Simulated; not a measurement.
**Molecular dynamics, with input and output: BNH3F3 (part 2 of 3)**

Continued. System: BNH3F3. Method: RKS PBE-D4/cc-pVDZ. It belongs to a series of runs on one base structure; here: dynamics from the highest image of the converged band.

Geometry of the input (Å):
```
B  0.0355  -0.4268  -0.0282
F  -0.2980  0.2796  1.6266
F  1.1872  0.1730  -0.4108
F  -1.0989  -0.1798  -0.7238
N  0.1415  -1.7575  0.6886
H  -0.5676  -2.4539  0.4371
H  1.0752  -2.1816  0.6841
H  -0.1513  -0.7925  1.6944
```

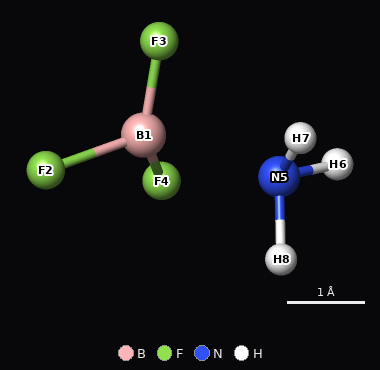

Figure 1. The geometry at step 141 of the log (ball-and-stick view, seen at a tilt; atoms are numbered from 1 in the order of the input).

Log, continued
```
md step    88: t =    44.00 fs  T =   977.8 K  F+E_penalty+E_count = -10360.44025520 eV  E_kin = 0.758376 eV  conserved = -10359.68187891 eV  (27 SCF iters, 3 dispersion substeps)
md step    89: t =    44.50 fs  T =  1058.4 K  F+E_penalty+E_count = -10360.50380250 eV  E_kin = 0.820883 eV  conserved = -10359.68291956 eV  (27 SCF iters, 3 dispersion substeps)
md step    90: t =    45.00 fs  T =  1110.1 K  F+E_penalty+E_count = -10360.54440581 eV  E_kin = 0.860973 eV  conserved = -10359.68343263 eV  (27 SCF iters, 3 dispersion substeps)
md step    91: t =    45.50 fs  T =  1126.1 K  F+E_penalty+E_count = -10360.55625383 eV  E_kin = 0.873366 eV  conserved = -10359.68288768 eV  (27 SCF iters, 3 dispersion substeps)
md step    92: t =    46.00 fs  T =  1119.6 K  F+E_penalty+E_count = -10360.54965539 eV  E_kin = 0.868333 eV  conserved = -10359.68132260 eV  (27 SCF iters, 3 dispersion substeps)
md step    93: t =    46.50 fs  T =  1121.1 K  F+E_penalty+E_count = -10360.54926537 eV  E_kin = 0.869469 eV  conserved = -10359.67979592 eV  (27 SCF iters, 3 dispersion substeps)
md step    94: t =    47.00 fs  T =  1158.3 K  F+E_penalty+E_count = -10360.57798349 eV  E_kin = 0.898298 eV  conserved = -10359.67968557 eV  (27 SCF iters, 3 dispersion substeps)
md step    95: t =    47.50 fs  T =  1232.9 K  F+E_penalty+E_count = -10360.63736690 eV  E_kin = 0.956203 eV  conserved = -10359.68116347 eV  (27 SCF iters, 3 dispersion substeps)
md step    96: t =    48.00 fs  T =  1318.1 K  F+E_penalty+E_count = -10360.70525778 eV  E_kin = 1.022268 eV  conserved = -10359.68298939 eV  (27 SCF iters, 3 dispersion substeps)
md step    97: t =    48.50 fs  T =  1378.8 K  F+E_penalty+E_count = -10360.75329806 eV  E_kin = 1.069338 eV  conserved = -10359.68395962 eV  (26 SCF iters, 3 dispersion substeps)
md step    98: t =    49.00 fs  T =  1393.8 K  F+E_penalty+E_count = -10360.76484425 eV  E_kin = 1.080974 eV  conserved = -10359.68387046 eV  (27 SCF iters, 3 dispersion substeps)
md step    99: t =    49.50 fs  T =  1361.6 K  F+E_penalty+E_count = -10360.73914505 eV  E_kin = 1.055964 eV  conserved = -10359.68318102 eV  (27 SCF iters, 3 dispersion substeps)
md step   100: t =    50.00 fs  T =  1293.3 K  F+E_penalty+E_count = -10360.68536085 eV  E_kin = 1.002999 eV  conserved = -10359.68236135 eV  (27 SCF iters, 3 dispersion substeps)
md step   101: t =    50.50 fs  T =  1204.2 K  F+E_penalty+E_count = -10360.61557272 eV  E_kin = 0.933938 eV  conserved = -10359.68163480 eV  (27 SCF iters, 3 dispersion substeps)
md step   102: t =    51.00 fs  T =  1108.9 K  F+E_penalty+E_count = -10360.54103157 eV  E_kin = 0.859985 eV  conserved = -10359.68104650 eV  (27 SCF iters, 3 dispersion substeps)
md step   103: t =    51.50 fs  T =  1019.2 K  F+E_penalty+E_count = -10360.47108289 eV  E_kin = 0.790489 eV  conserved = -10359.68059436 eV  (27 SCF iters, 3 dispersion substeps)
md step   104: t =    52.00 fs  T =   944.6 K  F+E_penalty+E_count = -10360.41293521 eV  E_kin = 0.732630 eV  conserved = -10359.68030531 eV  (27 SCF iters, 3 dispersion substeps)
md step   105: t =    52.50 fs  T =   890.8 K  F+E_penalty+E_count = -10360.37113397 eV  E_kin = 0.690890 eV  conserved = -10359.68024430 eV  (27 SCF iters, 3 dispersion substeps)
md step   106: t =    53.00 fs  T =   858.8 K  F+E_penalty+E_count = -10360.34656593 eV  E_kin = 0.666080 eV  conserved = -10359.68048547 eV  (27 SCF iters, 3 dispersion substeps)
md step   107: t =    53.50 fs  T =   843.7 K  F+E_penalty+E_count = -10360.33543608 eV  E_kin = 0.654378 eV  conserved = -10359.68105767 eV  (27 SCF iters, 3 dispersion substeps)
md step   108: t =    54.00 fs  T =   834.5 K  F+E_penalty+E_count = -10360.32907727 eV  E_kin = 0.647216 eV  conserved = -10359.68186172 eV  (27 SCF iters, 3 dispersion substeps)
md step   109: t =    54.50 fs  T =   816.5 K  F+E_penalty+E_count = -10360.31582175 eV  E_kin = 0.633238 eV  conserved = -10359.68258359 eV  (27 SCF iters, 3 dispersion substeps)
md step   110: t =    55.00 fs  T =   778.0 K  F+E_penalty+E_count = -10360.28606422 eV  E_kin = 0.603355 eV  conserved = -10359.68270896 eV  (27 SCF iters, 3 dispersion substeps)
md step   111: t =    55.50 fs  T =   719.5 K  F+E_penalty+E_count = -10360.23987097 eV  E_kin = 0.558038 eV  conserved = -10359.68183341 eV  (27 SCF iters, 3 dispersion substeps)
md step   112: t =    56.00 fs  T =   660.1 K  F+E_penalty+E_count = -10360.19219459 eV  E_kin = 0.511947 eV  conserved = -10359.68024776 eV  (27 SCF iters, 3 dispersion substeps)
md step   113: t =    56.50 fs  T =   629.9 K  F+E_penalty+E_count = -10360.16759167 eV  E_kin = 0.488487 eV  conserved = -10359.67910466 eV  (27 SCF iters, 3 dispersion substeps)
md step   114: t =    57.00 fs  T =   649.6 K  F+E_penalty+E_count = -10360.18322875 eV  E_kin = 0.503815 eV  conserved = -10359.67941408 eV  (27 SCF iters, 3 dispersion substeps)
md step   115: t =    57.50 fs  T =   714.0 K  F+E_penalty+E_count = -10360.23464140 eV  E_kin = 0.553781 eV  conserved = -10359.68086052 eV  (27 SCF iters, 3 dispersion substeps)
md step   116: t =    58.00 fs  T =   796.6 K  F+E_penalty+E_count = -10360.30006419 eV  E_kin = 0.617834 eV  conserved = -10359.68223059 eV  (27 SCF iters, 3 dispersion substeps)
md step   117: t =    58.50 fs  T =   870.2 K  F+E_penalty+E_count = -10360.35765017 eV  E_kin = 0.674866 eV  conserved = -10359.68278412 eV  (26 SCF iters, 3 dispersion substeps)
md step   118: t =    59.00 fs  T =   921.0 K  F+E_penalty+E_count = -10360.39691564 eV  E_kin = 0.714255 eV  conserved = -10359.68266113 eV  (27 SCF iters, 3 dispersion substeps)
md step   119: t =    59.50 fs  T =   948.3 K  F+E_penalty+E_count = -10360.41779528 eV  E_kin = 0.735491 eV  conserved = -10359.68230392 eV  (27 SCF iters, 3 dispersion substeps)
md step   120: t =    60.00 fs  T =   957.6 K  F+E_penalty+E_count = -10360.42460550 eV  E_kin = 0.742648 eV  conserved = -10359.68195790 eV  (27 SCF iters, 3 dispersion substeps)
md step   121: t =    60.50 fs  T =   954.9 K  F+E_penalty+E_count = -10360.42220027 eV  E_kin = 0.740557 eV  conserved = -10359.68164288 eV  (27 SCF iters, 3 dispersion substeps)
md step   122: t =    61.00 fs  T =   946.4 K  F+E_penalty+E_count = -10360.41531342 eV  E_kin = 0.733992 eV  conserved = -10359.68132132 eV  (27 SCF iters, 3 dispersion substeps)
md step   123: t =    61.50 fs  T =   938.5 K  F+E_penalty+E_count = -10360.40884660 eV  E_kin = 0.727827 eV  conserved = -10359.68101925 eV  (27 SCF iters, 3 dispersion substeps)
md step   124: t =    62.00 fs  T =   936.8 K  F+E_penalty+E_count = -10360.40736206 eV  E_kin = 0.726530 eV  conserved = -10359.68083226 eV  (27 SCF iters, 3 dispersion substeps)
md step   125: t =    62.50 fs  T =   944.8 K  F+E_penalty+E_count = -10360.41360337 eV  E_kin = 0.732726 eV  conserved = -10359.68087718 eV  (27 SCF iters, 3 dispersion substeps)
md step   126: t =    63.00 fs  T =   961.2 K  F+E_penalty+E_count = -10360.42673702 eV  E_kin = 0.745501 eV  conserved = -10359.68123632 eV  (27 SCF iters, 3 dispersion substeps)
md step   127: t =    63.50 fs  T =   979.0 K  F+E_penalty+E_count = -10360.44120336 eV  E_kin = 0.759306 eV  conserved = -10359.68189782 eV  (27 SCF iters, 3 dispersion substeps)
md step   128: t =    64.00 fs  T =   985.6 K  F+E_penalty+E_count = -10360.44711433 eV  E_kin = 0.764422 eV  conserved = -10359.68269191 eV  (27 SCF iters, 3 dispersion substeps)
md step   129: t =    64.50 fs  T =   966.9 K  F+E_penalty+E_count = -10360.43313025 eV  E_kin = 0.749878 eV  conserved = -10359.68325203 eV  (27 SCF iters, 3 dispersion substeps)
md step   130: t =    65.00 fs  T =   914.2 K  F+E_penalty+E_count = -10360.39213319 eV  E_kin = 0.709006 eV  conserved = -10359.68312760 eV  (27 SCF iters, 3 dispersion substeps)
md step   131: t =    65.50 fs  T =   832.4 K  F+E_penalty+E_count = -10360.32771630 eV  E_kin = 0.645577 eV  conserved = -10359.68213958 eV  (27 SCF iters, 3 dispersion substeps)
md step   132: t =    66.00 fs  T =   741.9 K  F+E_penalty+E_count = -10360.25613674 eV  E_kin = 0.575359 eV  conserved = -10359.68077789 eV  (28 SCF iters, 3 dispersion substeps)
md step   133: t =    66.50 fs  T =   668.6 K  F+E_penalty+E_count = -10360.19854490 eV  E_kin = 0.518546 eV  conserved = -10359.67999931 eV  (28 SCF iters, 3 dispersion substeps)
md step   134: t =    67.00 fs  T =   627.7 K  F+E_penalty+E_count = -10360.16707259 eV  E_kin = 0.486784 eV  conserved = -10359.68028867 eV  (28 SCF iters, 3 dispersion substeps)
md step   135: t =    67.50 fs  T =   614.7 K  F+E_penalty+E_count = -10360.15786381 eV  E_kin = 0.476719 eV  conserved = -10359.68114435 eV  (27 SCF iters, 3 dispersion substeps)
md step   136: t =    68.00 fs  T =   614.0 K  F+E_penalty+E_count = -10360.15794357 eV  E_kin = 0.476174 eV  conserved = -10359.68176995 eV  (27 SCF iters, 3 dispersion substeps)
md step   137: t =    68.50 fs  T =   612.2 K  F+E_penalty+E_count = -10360.15671724 eV  E_kin = 0.474815 eV  conserved = -10359.68190273 eV  (26 SCF iters, 3 dispersion substeps)
md step   138: t =    69.00 fs  T =   604.4 K  F+E_penalty+E_count = -10360.15052812 eV  E_kin = 0.468765 eV  conserved = -10359.68176340 eV  (27 SCF iters, 3 dispersion substeps)
md step   139: t =    69.50 fs  T =   591.3 K  F+E_penalty+E_count = -10360.14018852 eV  E_kin = 0.458615 eV  conserved = -10359.68157316 eV  (27 SCF iters, 3 dispersion substeps)
md step   140: t =    70.00 fs  T =   575.8 K  F+E_penalty+E_count = -10360.12791037 eV  E_kin = 0.446557 eV  conserved = -10359.68135355 eV  (27 SCF iters, 3 dispersion substeps)
md step   141: t =    70.50 fs  T =   561.8 K  F+E_penalty+E_count = -10360.11676871 eV  E_kin = 0.435720 eV  conserved = -10359.68104840 eV  (27 SCF iters, 3 dispersion substeps)
md step   142: t =    71.00 fs  T =   555.2 K  F+E_penalty+E_count = -10360.11130029 eV  E_kin = 0.430628 eV  conserved = -10359.68067197 eV  (27 SCF iters, 3 dispersion substeps)
md step   143: t =    71.50 fs  T =   563.3 K  F+E_penalty+E_count = -10360.11717420 eV  E_kin = 0.436840 eV  conserved = -10359.68033391 eV  (27 SCF iters, 3 dispersion substeps)
md step   144: t =    72.00 fs  T =   592.2 K  F+E_penalty+E_count = -10360.13949013 eV  E_kin = 0.459308 eV  conserved = -10359.68018212 eV  (27 SCF iters, 3 dispersion substeps)
md step   145: t =    72.50 fs  T =   644.9 K  F+E_penalty+E_count = -10360.18049942 eV  E_kin = 0.500161 eV  conserved = -10359.68033813 eV  (27 SCF iters, 3 dispersion substeps)
md step   146: t =    73.00 fs  T =   718.1 K  F+E_penalty+E_count = -10360.23775630 eV  E_kin = 0.556910 eV  conserved = -10359.68084642 eV  (27 SCF iters, 3 dispersion substeps)
md step   147: t =    73.50 fs  T =   801.9 K  F+E_penalty+E_count = -10360.30351754 eV  E_kin = 0.621884 eV  conserved = -10359.68163380 eV  (26 SCF iters, 3 dispersion substeps)
md step   148: t =    74.00 fs  T =   881.4 K  F+E_penalty+E_count = -10360.36605480 eV  E_kin = 0.683584 eV  conserved = -10359.68247105 eV  (27 SCF iters, 3 dispersion substeps)
md step   149: t =    74.50 fs  T =   941.6 K  F+E_penalty+E_count = -10360.41330333 eV  E_kin = 0.730297 eV  conserved = -10359.68300611 eV  (27 SCF iters, 3 dispersion substeps)
md step   150: t =    75.00 fs  T =   973.8 K  F+E_penalty+E_count = -10360.43815037 eV  E_kin = 0.755203 eV  conserved = -10359.68294777 eV  (27 SCF iters, 3 dispersion substeps)
md step   151: t =    75.50 fs  T =   980.0 K  F+E_penalty+E_count = -10360.44245848 eV  E_kin = 0.760087 eV  conserved = -10359.68237176 eV  (27 SCF iters, 3 dispersion substeps)
md step   152: t =    76.00 fs  T =   971.9 K  F+E_penalty+E_count = -10360.43554466 eV  E_kin = 0.753737 eV  conserved = -10359.68180776 eV  (27 SCF iters, 3 dispersion substeps)
md step   153: t =    76.50 fs  T =   960.1 K  F+E_penalty+E_count = -10360.42638565 eV  E_kin = 0.744622 eV  conserved = -10359.68176377 eV  (27 SCF iters, 3 dispersion substeps)
md step   154: t =    77.00 fs  T =   946.8 K  F+E_penalty+E_count = -10360.41642401 eV  E_kin = 0.734287 eV  conserved = -10359.68213724 eV  (27 SCF iters, 3 dispersion substeps)
md step   155: t =    77.50 fs  T =   926.4 K  F+E_penalty+E_count = -10360.40086634 eV  E_kin = 0.718476 eV  conserved = -10359.68239003 eV  (27 SCF iters, 3 dispersion substeps)
md step   156: t =    78.00 fs  T =   894.5 K  F+E_penalty+E_count = -10360.37604413 eV  E_kin = 0.693776 eV  conserved = -10359.68226796 eV  (27 SCF iters, 3 dispersion substeps)
md step   157: t =    78.50 fs  T =   852.5 K  F+E_penalty+E_count = -10360.34317074 eV  E_kin = 0.661161 eV  conserved = -10359.68201022 eV  (26 SCF iters, 3 dispersion substeps)
md step   158: t =    79.00 fs  T =   803.9 K  F+E_penalty+E_count = -10360.30539130 eV  E_kin = 0.623494 eV  conserved = -10359.68189711 eV  (27 SCF iters, 3 dispersion substeps)
md step   159: t =    79.50 fs  T =   750.6 K  F+E_penalty+E_count = -10360.26402024 eV  E_kin = 0.582131 eV  conserved = -10359.68188888 eV  (26 SCF iters, 3 dispersion substeps)
md step   160: t =    80.00 fs  T =   692.8 K  F+E_penalty+E_count = -10360.21903505 eV  E_kin = 0.537286 eV  conserved = -10359.68174868 eV  (27 SCF iters, 3 dispersion substeps)
md step   161: t =    80.50 fs  T =   633.2 K  F+E_penalty+E_count = -10360.17240279 eV  E_kin = 0.491062 eV  conserved = -10359.68134110 eV  (27 SCF iters, 3 dispersion substeps)
md step   162: t =    81.00 fs  T =   579.4 K  F+E_penalty+E_count = -10360.13007801 eV  E_kin = 0.449327 eV  conserved = -10359.68075122 eV  (27 SCF iters, 3 dispersion substeps)
md step   163: t =    81.50 fs  T =   542.3 K  F+E_penalty+E_count = -10360.10081507 eV  E_kin = 0.420616 eV  conserved = -10359.68019881 eV  (27 SCF iters, 3 dispersion substeps)
md step   164: t =    82.00 fs  T =   532.5 K  F+E_penalty+E_count = -10360.09289223 eV  E_kin = 0.412990 eV  conserved = -10359.67990228 eV  (27 SCF iters, 3 dispersion substeps)
md step   165: t =    82.50 fs  T =   555.4 K  F+E_penalty+E_count = -10360.11073666 eV  E_kin = 0.430741 eV  conserved = -10359.67999612 eV  (27 SCF iters, 3 dispersion substeps)
md step   166: t =    83.00 fs  T =   609.0 K  F+E_penalty+E_count = -10360.15280731 eV  E_kin = 0.472310 eV  conserved = -10359.68049724 eV  (27 SCF iters, 3 dispersion substeps)
md step   167: t =    83.50 fs  T =   683.4 K  F+E_penalty+E_count = -10360.21133506 eV  E_kin = 0.530042 eV  conserved = -10359.68129288 eV  (27 SCF iters, 3 dispersion substeps)
md step   168: t =    84.00 fs  T =   763.3 K  F+E_penalty+E_count = -10360.27413138 eV  E_kin = 0.591988 eV  conserved = -10359.68214347 eV  (27 SCF iters, 3 dispersion substeps)
md step   169: t =    84.50 fs  T =   832.4 K  F+E_penalty+E_count = -10360.32834469 eV  E_kin = 0.645606 eV  conserved = -10359.68273832 eV  (27 SCF iters, 3 dispersion substeps)
md step   170: t =    85.00 fs  T =   879.7 K  F+E_penalty+E_count = -10360.36515112 eV  E_kin = 0.682294 eV  conserved = -10359.68285700 eV  (27 SCF iters, 3 dispersion substeps)
md step   171: t =    85.50 fs  T =   903.0 K  F+E_penalty+E_count = -10360.38291157 eV  E_kin = 0.700345 eV  conserved = -10359.68256646 eV  (27 SCF iters, 3 dispersion substeps)
md step   172: t =    86.00 fs  T =   907.6 K  F+E_penalty+E_count = -10360.38607497 eV  E_kin = 0.703870 eV  conserved = -10359.68220541 eV  (27 SCF iters, 3 dispersion substeps)
md step   173: t =    86.50 fs  T =   900.3 K  F+E_penalty+E_count = -10360.38029886 eV  E_kin = 0.698267 eV  conserved = -10359.68203136 eV  (27 SCF iters, 3 dispersion substeps)
md step   174: t =    87.00 fs  T =   885.5 K  F+E_penalty+E_count = -10360.36872869 eV  E_kin = 0.686788 eV  conserved = -10359.68194043 eV  (27 SCF iters, 3 dispersion substeps)
md step   175: t =    87.50 fs  T =   865.7 K  F+E_penalty+E_count = -10360.35312675 eV  E_kin = 0.671401 eV  conserved = -10359.68172549 eV  (27 SCF iters, 3 dispersion substeps)
md step   176: t =    88.00 fs  T =   844.4 K  F+E_penalty+E_count = -10360.33641080 eV  E_kin = 0.654914 eV  conserved = -10359.68149685 eV  (27 SCF iters, 3 dispersion substeps)
md step   177: t =    88.50 fs  T =   824.6 K  F+E_penalty+E_count = -10360.32111003 eV  E_kin = 0.639541 eV  conserved = -10359.68156951 eV  (27 SCF iters, 3 dispersion substeps)
md step   178: t =    89.00 fs  T =   803.6 K  F+E_penalty+E_count = -10360.30521266 eV  E_kin = 0.623219 eV  conserved = -10359.68199334 eV  (27 SCF iters, 3 dispersion substeps)
md step   179: t =    89.50 fs  T =   772.6 K  F+E_penalty+E_count = -10360.28165836 eV  E_kin = 0.599224 eV  conserved = -10359.68243392 eV  (27 SCF iters, 3 dispersion substeps)
md step   180: t =    90.00 fs  T =   722.9 K  F+E_penalty+E_count = -10360.24318790 eV  E_kin = 0.560678 eV  conserved = -10359.68251004 eV  (27 SCF iters, 3 dispersion substeps)
md step   181: t =    90.50 fs  T =   652.2 K  F+E_penalty+E_count = -10360.18795893 eV  E_kin = 0.505843 eV  conserved = -10359.68211552 eV  (27 SCF iters, 3 dispersion substeps)
md step   182: t =    91.00 fs  T =   567.2 K  F+E_penalty+E_count = -10360.12131668 eV  E_kin = 0.439892 eV  conserved = -10359.68142513 eV  (27 SCF iters, 3 dispersion substeps)
md step   183: t =    91.50 fs  T =   480.5 K  F+E_penalty+E_count = -10360.05335338 eV  E_kin = 0.372633 eV  conserved = -10359.68072025 eV  (27 SCF iters, 3 dispersion substeps)
md step   184: t =    92.00 fs  T =   405.5 K  F+E_penalty+E_count = -10359.99468684 eV  E_kin = 0.314453 eV  conserved = -10359.68023394 eV  (27 SCF iters, 3 dispersion substeps)
md step   185: t =    92.50 fs  T =   351.7 K  F+E_penalty+E_count = -10359.95283194 eV  E_kin = 0.272751 eV  conserved = -10359.68008134 eV  (28 SCF iters, 3 dispersion substeps)
md step   186: t =    93.00 fs  T =   322.5 K  F+E_penalty+E_count = -10359.93033523 eV  E_kin = 0.250084 eV  conserved = -10359.68025089 eV  (28 SCF iters, 3 dispersion substeps)
md step   187: t =    93.50 fs  T =   315.0 K  F+E_penalty+E_count = -10359.92490660 eV  E_kin = 0.244286 eV  conserved = -10359.68062037 eV  (29 SCF iters, 3 dispersion substeps)
md step   188: t =    94.00 fs  T =   322.7 K  F+E_penalty+E_count = -10359.93128439 eV  E_kin = 0.250280 eV  conserved = -10359.68100416 eV  (28 SCF iters, 3 dispersion substeps)
md step   189: t =    94.50 fs  T =   338.8 K  F+E_penalty+E_count = -10359.94402796 eV  E_kin = 0.262776 eV  conserved = -10359.68125242 eV  (28 SCF iters, 3 dispersion substeps)
md step   190: t =    95.00 fs  T =   358.9 K  F+E_penalty+E_count = -10359.95971062 eV  E_kin = 0.278349 eV  conserved = -10359.68136152 eV  (29 SCF iters, 3 dispersion substeps)
md step   191: t =    95.50 fs  T =   381.0 K  F+E_penalty+E_count = -10359.97697424 eV  E_kin = 0.295516 eV  conserved = -10359.68145828 eV  (29 SCF iters, 3 dispersion substeps)
md step   192: t =    96.00 fs  T =   403.9 K  F+E_penalty+E_count = -10359.99482927 eV  E_kin = 0.313248 eV  conserved = -10359.68158126 eV  (29 SCF iters, 3 dispersion substeps)
md step   193: t =    96.50 fs  T =   426.5 K  F+E_penalty+E_count = -10360.01225906 eV  E_kin = 0.330747 eV  conserved = -10359.68151159 eV  (29 SCF iters, 3 dispersion substeps)
md step   194: t =    97.00 fs  T =   451.5 K  F+E_penalty+E_count = -10360.03120220 eV  E_kin = 0.350183 eV  conserved = -10359.68101957 eV  (29 SCF iters, 3 dispersion substeps)
```

Time and hardware: the PBE-D4/cc-pVDZ dynamics run behind this (8 atoms in its input) took 89 s on 2 threads of AMD EPYC 9R45 (Zen 5), with a peak memory of 0.13 GiB. The command was `dft run input.yaml --threads 2 --pin off --max-ram 3072MiB --backend cpu --events-out ev --progress --plain --runs-dir out`. The host was shared with other jobs. The program was a development build.
